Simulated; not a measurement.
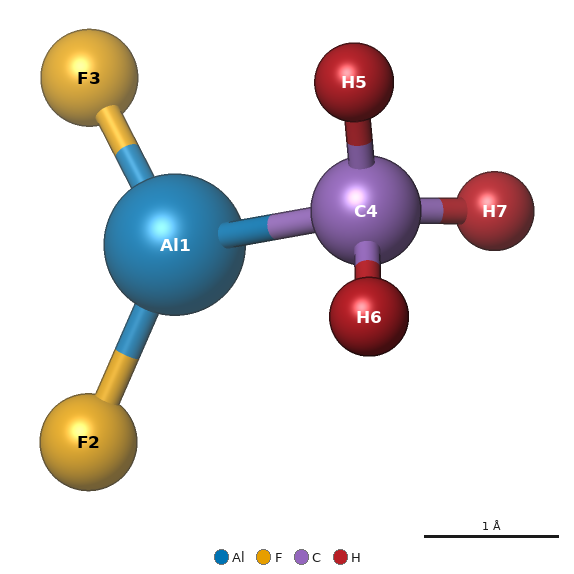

Orthographic view. Depth is shown by fading: the farther an atom, the more it takes the colour of the background. Computed geometry: PBE0-D4/def2-TZVP optimisation.

Give the geometry as a Z-matrix, atoms in numerical order, with these reference atoms: 2 to 1; 3 to 1, 2; 4 to 1, 2, 3; 5 to 4, 1, 2; 6 to 4, 5, 1; 7 to 4, 6, 5.

```
Al 
F    1   1.644
F    1   1.644   2   116.1
C    1   1.926   2   122.1   3  -179.5
H    4   1.092   1   111.3   2  -145.9
H    4   1.092   5   108.9   1  -123.3
H    4   1.094   6   107.5   5   115.8
```

The PBE0-D4/def2-TZVP relaxation behind this (7 atoms in its input) took 8.5 s (wall time) on 4 threads of Arm Neoverse V2. The host was shared, so the time is rough. The program was a development build.
